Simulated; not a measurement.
## Molecular dynamics, with input and output: SiNH₄Cl (part 1 of 3)

- system: SiNH₄Cl
- method: UKS PBE0-D4/6-31G*

It belongs to a series of runs on one base structure; here: dynamics from the start.

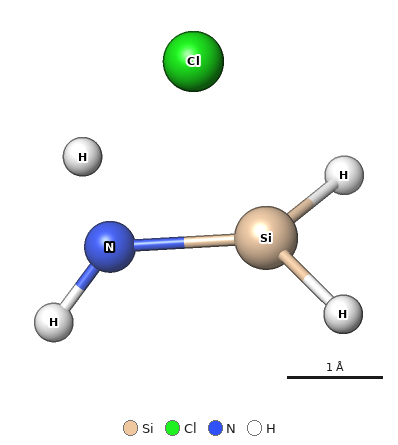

Figure 1. The input geometry (ball-and-stick view, seen at a tilt). Bond lengths as drawn: H–N 1.00 Å, H–Si 1.46 Å and N–Si 1.67 Å.

The input:
```yaml
crystal:
  periodic: [false, false, false]
  atoms:
    - { symbol: Si, position_ang: [-0.1094, 0.2187, 0.7231] }
    - { symbol: Cl, position_ang: [1.6565, -1.2243, -0.2728] }
    - { symbol: "N", position_ang: [-0.6886, 0.1163, -0.8374] }
    - { symbol: H, position_ang: [0.366, -0.5755, -1.2744] }
    - { symbol: H, position_ang: [0.6677, 1.2944, 1.329] }
    - { symbol: H, position_ang: [-0.7273, -0.6253, 1.7365] }
    - { symbol: H, position_ang: [-1.1649, 0.7956, -1.4042] }
magnetization:
  spin_polarized: true
basis:
  gaussian: { orbitals: "6-31G*" }
hamiltonian:
  xc: pbe0
  dispersion: d4
md:
  timestep: 0.5
  n_steps: 150
  ensemble: nve
  temperature: 1000.0
  initial_velocities: maxwell_boltzmann
  seed: 441522
```

Launched with:
```bash
dft run input.yaml --threads 1 --pin off --max-ram 2048MiB --backend cpu --events-out ev --progress --plain --runs-dir out
```

Log:
```
Engine: dft, aarch64-unknown-linux-gnu
Functional definition: PBE0
  parameter a = 0.25
  parameter kappa = 0.804
  parameter beta = 0.06672455060314922
  exchange = (1 - a)*pbe_x(kappa = kappa, mu = beta*pi^2/3) + a*exact_x
  correlation = pbe_c(beta = beta)
652 factors; integrals over basis functions are off by at most 5.1e-4 eV
mean field evaluation 1: about -21938.9056 eV, gradient 3.7e1 eV
mean field evaluation 2: about -21927.3870 eV, gradient 5.9e1 eV
mean field evaluation 4: about -21944.2869 eV, gradient 2.7e0 eV
mean field evaluation 8: about -21944.3456 eV, gradient 1.6e-2 eV
mean field -21944.34561933 eV, -806.4398270986 hartree, gradient 5.7e-5 eV, S^2 0.000000; 0 other end points of the search recorded, 0 dependent functions left out
the calculation of the forces begins
reference -21944.34564316 eV, -806.4398279743 hartree; 21, 21 occupied and 40, 40 virtual orbitals, 652 factors
md step     0: t =     0.00 fs  T =  1000.0 K  F+E_penalty+E_count = -21944.45887956 eV  E_kin = 0.646300 eV  conserved = -21943.81257957 eV  (26 SCF iters)
these checks for a lower state are left out or cut short: starts, cluster_reference, orbital_swaps, neighbouring_geometries, increment
652 factors; integrals over basis functions are off by at most 5.1e-4 eV
mean field evaluation 16: about -21944.3147 eV, gradient 6.6e-1 eV
mean field -21944.33235216 eV, -806.4393395393 hartree, gradient 7.5e-6 eV, S^2 0.000000; 0 other end points of the search recorded, 0 dependent functions left out
the calculation of the forces begins
reference -21944.33237601 eV, -806.4393404158 hartree; 21, 21 occupied and 40, 40 virtual orbitals, 652 factors
md step     1: t =     0.50 fs  T =   980.4 K  F+E_penalty+E_count = -21944.44572621 eV  E_kin = 0.633654 eV  conserved = -21943.81207204 eV  (30 SCF iters, 3 dispersion substeps)
[... from here on the SCF iterations and repeated set-up lines of each step are left out, up to the last step ...]
md step     2: t =     1.00 fs  T =  1008.8 K  F+E_penalty+E_count = -21944.46337468 eV  E_kin = 0.651963 eV  conserved = -21943.81141154 eV  (31 SCF iters, 3 dispersion substeps)
md step     3: t =     1.50 fs  T =  1100.8 K  F+E_penalty+E_count = -21944.52222952 eV  E_kin = 0.711415 eV  conserved = -21943.81081473 eV  (30 SCF iters, 3 dispersion substeps)
md step     4: t =     2.00 fs  T =  1270.7 K  F+E_penalty+E_count = -21944.63182092 eV  E_kin = 0.821267 eV  conserved = -21943.81055375 eV  (29 SCF iters, 3 dispersion substeps)
md step     5: t =     2.50 fs  T =  1525.3 K  F+E_penalty+E_count = -21944.79675170 eV  E_kin = 0.985809 eV  conserved = -21943.81094264 eV  (30 SCF iters, 3 dispersion substeps)
md step     6: t =     3.00 fs  T =  1856.1 K  F+E_penalty+E_count = -21945.01201144 eV  E_kin = 1.199594 eV  conserved = -21943.81241707 eV  (30 SCF iters, 3 dispersion substeps)
md step     7: t =     3.50 fs  T =  2229.8 K  F+E_penalty+E_count = -21945.25673438 eV  E_kin = 1.441089 eV  conserved = -21943.81564535 eV  (30 SCF iters, 3 dispersion substeps)
md step     8: t =     4.00 fs  T =  2574.7 K  F+E_penalty+E_count = -21945.48536447 eV  E_kin = 1.664008 eV  conserved = -21943.82135645 eV  (29 SCF iters, 3 dispersion substeps)
md step     9: t =     4.50 fs  T =  2770.8 K  F+E_penalty+E_count = -21945.61991850 eV  E_kin = 1.790798 eV  conserved = -21943.82912057 eV  (29 SCF iters, 3 dispersion substeps)
md step    10: t =     5.00 fs  T =  2675.1 K  F+E_penalty+E_count = -21945.56314862 eV  E_kin = 1.728938 eV  conserved = -21943.83421068 eV  (29 SCF iters, 3 dispersion substeps)
md step    11: t =     5.50 fs  T =  2242.0 K  F+E_penalty+E_count = -21945.27518068 eV  E_kin = 1.448992 eV  conserved = -21943.82618833 eV  (29 SCF iters, 3 dispersion substeps)
md step    12: t =     6.00 fs  T =  1712.0 K  F+E_penalty+E_count = -21944.91070409 eV  E_kin = 1.106474 eV  conserved = -21943.80422983 eV  (29 SCF iters, 3 dispersion substeps)
md step    13: t =     6.50 fs  T =  1538.3 K  F+E_penalty+E_count = -21944.79038889 eV  E_kin = 0.994189 eV  conserved = -21943.79619983 eV  (29 SCF iters, 3 dispersion substeps)
md step    14: t =     7.00 fs  T =  1873.9 K  F+E_penalty+E_count = -21945.02516103 eV  E_kin = 1.211109 eV  conserved = -21943.81405232 eV  (29 SCF iters, 3 dispersion substeps)
md step    15: t =     7.50 fs  T =  2379.9 K  F+E_penalty+E_count = -21945.36730294 eV  E_kin = 1.538123 eV  conserved = -21943.82918012 eV  (29 SCF iters, 3 dispersion substeps)
md step    16: t =     8.00 fs  T =  2695.8 K  F+E_penalty+E_count = -21945.57147466 eV  E_kin = 1.742269 eV  conserved = -21943.82920584 eV  (30 SCF iters, 3 dispersion substeps)
md step    17: t =     8.50 fs  T =  2746.1 K  F+E_penalty+E_count = -21945.59765406 eV  E_kin = 1.774831 eV  conserved = -21943.82282313 eV  (26 SCF iters, 3 dispersion substeps)
md step    18: t =     9.00 fs  T =  2630.5 K  F+E_penalty+E_count = -21945.51712398 eV  E_kin = 1.700080 eV  conserved = -21943.81704399 eV  (29 SCF iters, 3 dispersion substeps)
md step    19: t =     9.50 fs  T =  2466.7 K  F+E_penalty+E_count = -21945.40770749 eV  E_kin = 1.594219 eV  conserved = -21943.81348806 eV  (29 SCF iters, 3 dispersion substeps)
md step    20: t =    10.00 fs  T =  2335.3 K  F+E_penalty+E_count = -21945.32096490 eV  E_kin = 1.509281 eV  conserved = -21943.81168410 eV  (30 SCF iters, 3 dispersion substeps)
md step    21: t =    10.50 fs  T =  2279.6 K  F+E_penalty+E_count = -21945.28426995 eV  E_kin = 1.473320 eV  conserved = -21943.81095000 eV  (30 SCF iters, 3 dispersion substeps)
md step    22: t =    11.00 fs  T =  2318.4 K  F+E_penalty+E_count = -21945.30919716 eV  E_kin = 1.498367 eV  conserved = -21943.81083040 eV  (31 SCF iters, 3 dispersion substeps)
md step    23: t =    11.50 fs  T =  2455.2 K  F+E_penalty+E_count = -21945.39790615 eV  E_kin = 1.586824 eV  conserved = -21943.81108216 eV  (31 SCF iters, 3 dispersion substeps)
md step    24: t =    12.00 fs  T =  2684.8 K  F+E_penalty+E_count = -21945.54682607 eV  E_kin = 1.735194 eV  conserved = -21943.81163218 eV  (29 SCF iters, 3 dispersion substeps)
md step    25: t =    12.50 fs  T =  2994.2 K  F+E_penalty+E_count = -21945.74777502 eV  E_kin = 1.935172 eV  conserved = -21943.81260254 eV  (30 SCF iters, 3 dispersion substeps)
md step    26: t =    13.00 fs  T =  3360.1 K  F+E_penalty+E_count = -21945.98604606 eV  E_kin = 2.171653 eV  conserved = -21943.81439320 eV  (29 SCF iters, 3 dispersion substeps)
md step    27: t =    13.50 fs  T =  3739.6 K  F+E_penalty+E_count = -21946.23465820 eV  E_kin = 2.416921 eV  conserved = -21943.81773671 eV  (29 SCF iters, 3 dispersion substeps)
md step    28: t =    14.00 fs  T =  4055.8 K  F+E_penalty+E_count = -21946.44471969 eV  E_kin = 2.621260 eV  conserved = -21943.82346007 eV  (26 SCF iters, 3 dispersion substeps)
md step    29: t =    14.50 fs  T =  4187.0 K  F+E_penalty+E_count = -21946.53713759 eV  E_kin = 2.706048 eV  conserved = -21943.83108985 eV  (26 SCF iters, 3 dispersion substeps)
md step    30: t =    15.00 fs  T =  3997.1 K  F+E_penalty+E_count = -21946.41865660 eV  E_kin = 2.583355 eV  conserved = -21943.83530156 eV  (26 SCF iters, 3 dispersion substeps)
md step    31: t =    15.50 fs  T =  3473.9 K  F+E_penalty+E_count = -21946.06992268 eV  E_kin = 2.245193 eV  conserved = -21943.82472969 eV  (26 SCF iters, 3 dispersion substeps)
md step    32: t =    16.00 fs  T =  2926.5 K  F+E_penalty+E_count = -21945.69230642 eV  E_kin = 1.891388 eV  conserved = -21943.80091886 eV  (26 SCF iters, 3 dispersion substeps)
md step    33: t =    16.50 fs  T =  2846.1 K  F+E_penalty+E_count = -21945.63631063 eV  E_kin = 1.839455 eV  conserved = -21943.79685574 eV  (26 SCF iters, 3 dispersion substeps)
md step    34: t =    17.00 fs  T =  3306.4 K  F+E_penalty+E_count = -21945.95688450 eV  E_kin = 2.136903 eV  conserved = -21943.81998129 eV  (25 SCF iters, 3 dispersion substeps)
md step    35: t =    17.50 fs  T =  3848.0 K  F+E_penalty+E_count = -21946.32262959 eV  E_kin = 2.486951 eV  conserved = -21943.83567817 eV  (25 SCF iters, 3 dispersion substeps)
md step    36: t =    18.00 fs  T =  4073.2 K  F+E_penalty+E_count = -21946.46619620 eV  E_kin = 2.632504 eV  conserved = -21943.83369213 eV  (26 SCF iters, 3 dispersion substeps)
md step    37: t =    18.50 fs  T =  3941.0 K  F+E_penalty+E_count = -21946.37199814 eV  E_kin = 2.547047 eV  conserved = -21943.82495123 eV  (26 SCF iters, 3 dispersion substeps)
md step    38: t =    19.00 fs  T =  3605.5 K  F+E_penalty+E_count = -21946.14736392 eV  E_kin = 2.330253 eV  conserved = -21943.81711119 eV  (26 SCF iters, 3 dispersion substeps)
md step    39: t =    19.50 fs  T =  3234.3 K  F+E_penalty+E_count = -21945.90275324 eV  E_kin = 2.090322 eV  conserved = -21943.81243120 eV  (29 SCF iters, 3 dispersion substeps)
md step    40: t =    20.00 fs  T =  2935.1 K  F+E_penalty+E_count = -21945.70782227 eV  E_kin = 1.896960 eV  conserved = -21943.81086200 eV  (30 SCF iters, 3 dispersion substeps)
md step    41: t =    20.50 fs  T =  2747.9 K  F+E_penalty+E_count = -21945.58725763 eV  E_kin = 1.775999 eV  conserved = -21943.81125904 eV  (29 SCF iters, 3 dispersion substeps)
md step    42: t =    21.00 fs  T =  2667.0 K  F+E_penalty+E_count = -21945.53582483 eV  E_kin = 1.723654 eV  conserved = -21943.81217081 eV  (30 SCF iters, 3 dispersion substeps)
md step    43: t =    21.50 fs  T =  2671.5 K  F+E_penalty+E_count = -21945.53931922 eV  E_kin = 1.726597 eV  conserved = -21943.81272270 eV  (30 SCF iters, 3 dispersion substeps)
md step    44: t =    22.00 fs  T =  2746.6 K  F+E_penalty+E_count = -21945.58805058 eV  E_kin = 1.775155 eV  conserved = -21943.81289577 eV  (29 SCF iters, 3 dispersion substeps)
md step    45: t =    22.50 fs  T =  2885.1 K  F+E_penalty+E_count = -21945.67788786 eV  E_kin = 1.864658 eV  conserved = -21943.81322944 eV  (30 SCF iters, 3 dispersion substeps)
md step    46: t =    23.00 fs  T =  3076.3 K  F+E_penalty+E_count = -21945.80265322 eV  E_kin = 1.988190 eV  conserved = -21943.81446284 eV  (29 SCF iters, 3 dispersion substeps)
md step    47: t =    23.50 fs  T =  3289.6 K  F+E_penalty+E_count = -21945.94337736 eV  E_kin = 2.126079 eV  conserved = -21943.81729881 eV  (29 SCF iters, 3 dispersion substeps)
md step    48: t =    24.00 fs  T =  3461.0 K  F+E_penalty+E_count = -21946.05879849 eV  E_kin = 2.236849 eV  conserved = -21943.82194942 eV  (29 SCF iters, 3 dispersion substeps)
md step    49: t =    24.50 fs  T =  3493.8 K  F+E_penalty+E_count = -21946.08496066 eV  E_kin = 2.258075 eV  conserved = -21943.82688612 eV  (29 SCF iters, 3 dispersion substeps)
md step    50: t =    25.00 fs  T =  3302.8 K  F+E_penalty+E_count = -21945.96196267 eV  E_kin = 2.134629 eV  conserved = -21943.82733372 eV  (29 SCF iters, 3 dispersion substeps)
md step    51: t =    25.50 fs  T =  2916.8 K  F+E_penalty+E_count = -21945.70339907 eV  E_kin = 1.885120 eV  conserved = -21943.81827885 eV  (29 SCF iters, 3 dispersion substeps)
md step    52: t =    26.00 fs  T =  2548.8 K  F+E_penalty+E_count = -21945.45348440 eV  E_kin = 1.647302 eV  conserved = -21943.80618254 eV  (29 SCF iters, 3 dispersion substeps)
md step    53: t =    26.50 fs  T =  2439.2 K  F+E_penalty+E_count = -21945.38353606 eV  E_kin = 1.576429 eV  conserved = -21943.80710746 eV  (29 SCF iters, 3 dispersion substeps)
md step    54: t =    27.00 fs  T =  2575.4 K  F+E_penalty+E_count = -21945.48327764 eV  E_kin = 1.664491 eV  conserved = -21943.81878642 eV  (26 SCF iters, 3 dispersion substeps)
md step    55: t =    27.50 fs  T =  2726.4 K  F+E_penalty+E_count = -21945.58733483 eV  E_kin = 1.762064 eV  conserved = -21943.82527131 eV  (29 SCF iters, 3 dispersion substeps)
md step    56: t =    28.00 fs  T =  2727.5 K  F+E_penalty+E_count = -21945.58581571 eV  E_kin = 1.762773 eV  conserved = -21943.82304233 eV  (29 SCF iters, 3 dispersion substeps)
md step    57: t =    28.50 fs  T =  2589.6 K  F+E_penalty+E_count = -21945.49146949 eV  E_kin = 1.673658 eV  conserved = -21943.81781132 eV  (29 SCF iters, 3 dispersion substeps)
md step    58: t =    29.00 fs  T =  2407.3 K  F+E_penalty+E_count = -21945.36979003 eV  E_kin = 1.555818 eV  conserved = -21943.81397179 eV  (29 SCF iters, 3 dispersion substeps)
md step    59: t =    29.50 fs  T =  2260.2 K  F+E_penalty+E_count = -21945.27328859 eV  E_kin = 1.460750 eV  conserved = -21943.81253881 eV  (29 SCF iters, 3 dispersion substeps)
md step    60: t =    30.00 fs  T =  2181.1 K  F+E_penalty+E_count = -21945.22225740 eV  E_kin = 1.409669 eV  conserved = -21943.81258845 eV  (30 SCF iters, 3 dispersion substeps)
md step    61: t =    30.50 fs  T =  2170.5 K  F+E_penalty+E_count = -21945.21567252 eV  E_kin = 1.402775 eV  conserved = -21943.81289738 eV  (30 SCF iters, 3 dispersion substeps)
md step    62: t =    31.00 fs  T =  2221.1 K  F+E_penalty+E_count = -21945.24836963 eV  E_kin = 1.435507 eV  conserved = -21943.81286251 eV  (30 SCF iters, 3 dispersion substeps)
md step    63: t =    31.50 fs  T =  2332.8 K  F+E_penalty+E_count = -21945.32020424 eV  E_kin = 1.507662 eV  conserved = -21943.81254203 eV  (29 SCF iters, 3 dispersion substeps)
md step    64: t =    32.00 fs  T =  2511.6 K  F+E_penalty+E_count = -21945.43557185 eV  E_kin = 1.623261 eV  conserved = -21943.81231045 eV  (30 SCF iters, 3 dispersion substeps)
md step    65: t =    32.50 fs  T =  2762.2 K  F+E_penalty+E_count = -21945.59784380 eV  E_kin = 1.785229 eV  conserved = -21943.81261495 eV  (30 SCF iters, 3 dispersion substeps)
md step    66: t =    33.00 fs  T =  3076.8 K  F+E_penalty+E_count = -21945.80245436 eV  E_kin = 1.988516 eV  conserved = -21943.81393882 eV  (29 SCF iters, 3 dispersion substeps)
md step    67: t =    33.50 fs  T =  3423.8 K  F+E_penalty+E_count = -21946.02965384 eV  E_kin = 2.212818 eV  conserved = -21943.81683580 eV  (29 SCF iters, 3 dispersion substeps)
md step    68: t =    34.00 fs  T =  3737.3 K  F+E_penalty+E_count = -21946.23715700 eV  E_kin = 2.415448 eV  conserved = -21943.82170941 eV  (28 SCF iters, 3 dispersion substeps)
md step    69: t =    34.50 fs  T =  3913.5 K  F+E_penalty+E_count = -21946.35706577 eV  E_kin = 2.529314 eV  conserved = -21943.82775168 eV  (28 SCF iters, 3 dispersion substeps)
md step    70: t =    35.00 fs  T =  3841.6 K  F+E_penalty+E_count = -21946.31360129 eV  E_kin = 2.482807 eV  conserved = -21943.83079387 eV  (26 SCF iters, 3 dispersion substeps)
md step    71: t =    35.50 fs  T =  3505.0 K  F+E_penalty+E_count = -21946.08893496 eV  E_kin = 2.265305 eV  conserved = -21943.82363001 eV  (26 SCF iters, 3 dispersion substeps)
md step    72: t =    36.00 fs  T =  3105.8 K  F+E_penalty+E_count = -21945.81526536 eV  E_kin = 2.007271 eV  conserved = -21943.80799432 eV  (26 SCF iters, 3 dispersion substeps)
md step    73: t =    36.50 fs  T =  2969.6 K  F+E_penalty+E_count = -21945.72314539 eV  E_kin = 1.919224 eV  conserved = -21943.80392163 eV  (26 SCF iters, 3 dispersion substeps)
md step    74: t =    37.00 fs  T =  3172.5 K  F+E_penalty+E_count = -21945.86847641 eV  E_kin = 2.050399 eV  conserved = -21943.81807726 eV  (26 SCF iters, 3 dispersion substeps)
md step    75: t =    37.50 fs  T =  3434.2 K  F+E_penalty+E_count = -21946.04937921 eV  E_kin = 2.219550 eV  conserved = -21943.82982883 eV  (26 SCF iters, 3 dispersion substeps)
md step    76: t =    38.00 fs  T =  3476.5 K  F+E_penalty+E_count = -21946.07567126 eV  E_kin = 2.246840 eV  conserved = -21943.82883111 eV  (26 SCF iters, 3 dispersion substeps)
md step    77: t =    38.50 fs  T =  3267.9 K  F+E_penalty+E_count = -21945.93340318 eV  E_kin = 2.112048 eV  conserved = -21943.82135519 eV  (26 SCF iters, 3 dispersion substeps)
md step    78: t =    39.00 fs  T =  2941.0 K  F+E_penalty+E_count = -21945.71547729 eV  E_kin = 1.900741 eV  conserved = -21943.81473613 eV  (26 SCF iters, 3 dispersion substeps)
md step    79: t =    39.50 fs  T =  2634.1 K  F+E_penalty+E_count = -21945.51418569 eV  E_kin = 1.702401 eV  conserved = -21943.81178431 eV  (26 SCF iters, 3 dispersion substeps)
md step    80: t =    40.00 fs  T =  2416.5 K  F+E_penalty+E_count = -21945.37344504 eV  E_kin = 1.561791 eV  conserved = -21943.81165449 eV  (26 SCF iters, 3 dispersion substeps)
md step    81: t =    40.50 fs  T =  2295.9 K  F+E_penalty+E_count = -21945.29614580 eV  E_kin = 1.483820 eV  conserved = -21943.81232606 eV  (26 SCF iters, 3 dispersion substeps)
md step    82: t =    41.00 fs  T =  2257.7 K  F+E_penalty+E_count = -21945.27174791 eV  E_kin = 1.459154 eV  conserved = -21943.81259342 eV  (27 SCF iters, 3 dispersion substeps)
md step    83: t =    41.50 fs  T =  2293.3 K  F+E_penalty+E_count = -21945.29456633 eV  E_kin = 1.482173 eV  conserved = -21943.81239335 eV  (27 SCF iters, 3 dispersion substeps)
md step    84: t =    42.00 fs  T =  2403.9 K  F+E_penalty+E_count = -21945.36586910 eV  E_kin = 1.553659 eV  conserved = -21943.81220987 eV  (26 SCF iters, 3 dispersion substeps)
md step    85: t =    42.50 fs  T =  2591.0 K  F+E_penalty+E_count = -21945.48715010 eV  E_kin = 1.674538 eV  conserved = -21943.81261162 eV  (26 SCF iters, 3 dispersion substeps)
md step    86: t =    43.00 fs  T =  2843.1 K  F+E_penalty+E_count = -21945.65161709 eV  E_kin = 1.837518 eV  conserved = -21943.81409948 eV  (26 SCF iters, 3 dispersion substeps)
```

The PBE0-D4/6-31G* dynamics run behind this (7 atoms in its input) needed 8.4 min on one thread of Arm Neoverse V2, with a peak memory of 0.15 GiB. The host was shared, so the time is rough. The program was a development build.
